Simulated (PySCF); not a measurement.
C9H8F2

```xyz
19

F     3.3387   -0.1880   -0.4154
C     2.3729   -0.6655    0.4443
C     1.0750    0.0339    0.2251
C     0.2969    0.6177    1.1434
F     0.5188    0.6362    2.4659
C    -1.0227    1.0805    0.5770
C    -1.7909   -0.2007    0.8201
C    -1.6940   -1.0126   -0.2329
C    -0.9854   -0.3588   -1.3340
C     0.4469    0.1898   -1.0945
C    -0.7579    1.0703   -0.9292
H     2.2824   -1.7391    0.2348
H     2.7412   -0.5084    1.4625
H    -1.4356    1.9855    1.0133
H    -2.2210   -0.4299    1.7783
H    -2.0837   -2.0124   -0.3027
H    -1.2026   -0.6457   -2.3516
H     1.0868    0.2334   -1.9625
H    -0.9757    1.9233   -1.5493
```

Geometry: GFN2-xTB.

Method: PBE0/pcSseg-1, SCF density, gas phase, non-relativistic in PySCF.

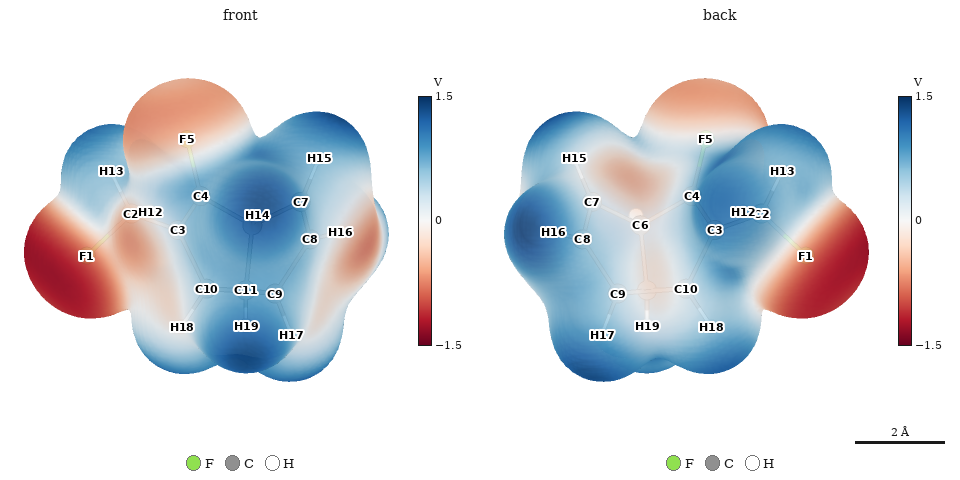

Figure 1. The electrostatic potential painted on the density surface at 0.004 e/bohr³, seen from the front and from behind; red is negative and blue positive.

**Which sites attract a positive test charge, and which a negative one?**

A positive charge is drawn to the negative regions and a negative charge to the positive ones. The most negative region (about −1.3 V, or −30 kcal/mol for a unit charge) lies over F1, the most positive (about +1.3 V, or +30 kcal/mol for a unit charge) over the C and H atoms.

**How polar is the molecule by this calculation?**

Its dipole moment is 2.09 D.

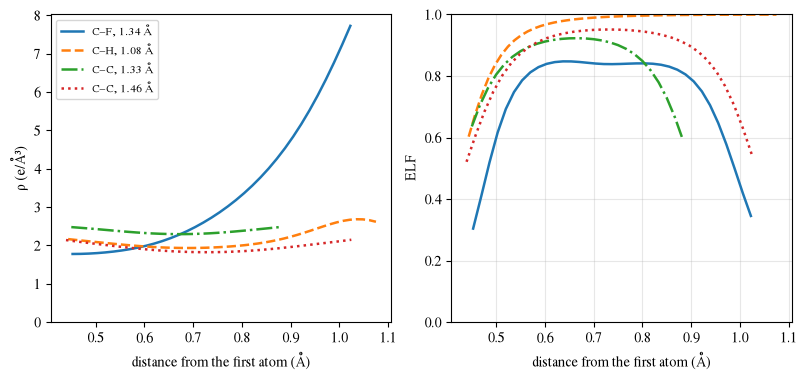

Figure 2. Electron density and ELF along straight lines between neighbouring atoms. The curves leave out the atomic cores.

**What can be read from the curves?**

C–F (1.34 Å): ρ is about 2.3 e/Å³ halfway; the ELF peaks at about 0.85 between the atoms: a polar covalent bond.
C–H (1.08 Å): ρ is about 2 e/Å³ halfway; the ELF climbs to about 1 towards the hydrogen, as it does in any bond to H; a covalent bond by its length.
C–C (1.33 Å): ρ is about 2.3 e/Å³ halfway; the ELF peaks at about 0.90 between the atoms; a short, multiple covalent bond.
C–C (1.46 Å): the density is about 1.8 e/Å³ at the midpoint; the ELF peaks at about 0.95 between the atoms; a shared electron pair.

The PBE0/pcSseg-1 NMR shielding run behind this (19 atoms in its input) took 95 s (wall time) on one thread of AMD EPYC 7R43, with a peak memory of 1 GiB. The host was shared with other jobs.
